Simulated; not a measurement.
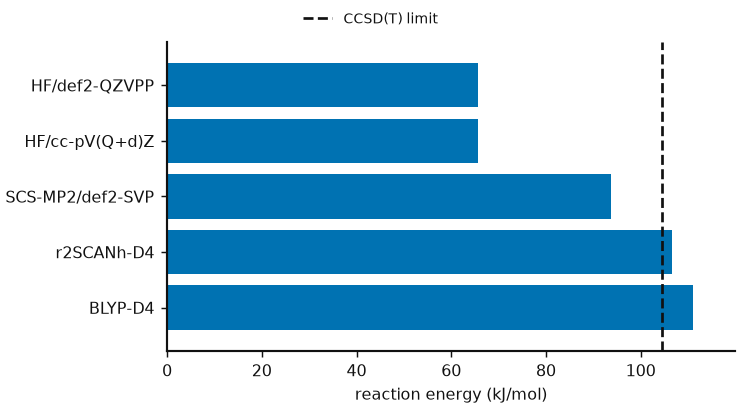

Electronic reaction energy of Si₃NH₇ ([SiH]N([SiH3])[SiH3]) [singlet] + H₂ ([H][H]) → SiH₂ ([SiH2]) [singlet] + Si₂NH₇ ([SiH3]N[SiH3]) (SMILES in brackets) at several levels (functionals in def2-TZVPP unless a basis is named), isolated molecules at PBE0-D4 triple-zeta geometries, minima by their frequencies, no zero-point or thermal terms. The line is frozen-core CCSD(T) at the basis limit (scheme: direct). The distance of SCS-MP2/def2-SVP to the limit includes basis error.

### What do zero-point energy and temperature add?

Zero-point change 8.2 kJ/mol; at 298.15 K and 1 bar the CCSD(T) limit plus thermal terms gives an enthalpy of reaction of 111.4 and a free energy of 92.8 kJ/mol (harmonic PBE0-D4 modes, ideal gas).

### Which level comes closest to the line (CCSD(T) limit), and which misses most?

Closest r2SCANh-D4 (106.6 kJ/mol), against 104.5 kJ/mol; farthest HF/def2-QZVPP (65.6 kJ/mol).
